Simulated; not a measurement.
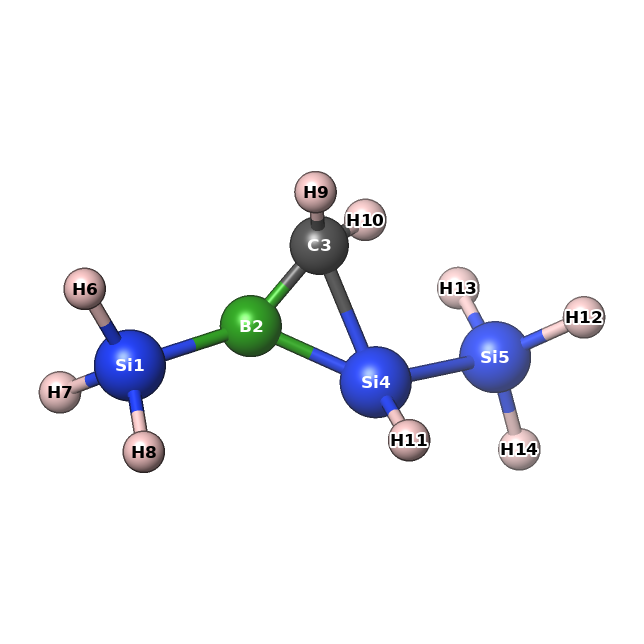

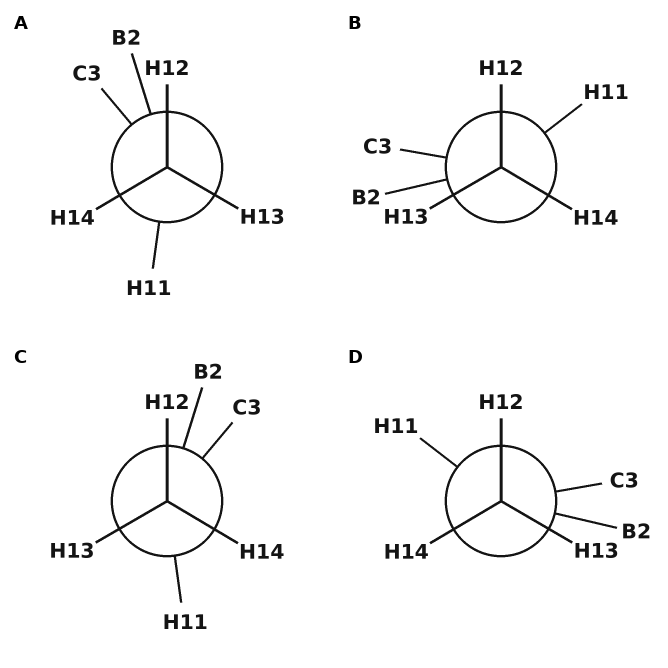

Depth is shown by fading: the farther an atom, the more it takes the colour of the background. Bonds that would overlap in a projection are set slightly apart. Computed geometry: PBE-D4/def2-SVP optimisation. No frequency run is at hand to confirm it as a minimum.

### Which Newman projection shows the view along Si5–Si4, with Si5 in front?

D. The torsion angle H12–Si5–Si4–C3 is 80°, about perpendicular.

Time and hardware: the run behind this (14 atoms in its input) needed 24 s of wall time on 4 threads of Arm Neoverse V2. The host was shared with other jobs. The program was a development build.
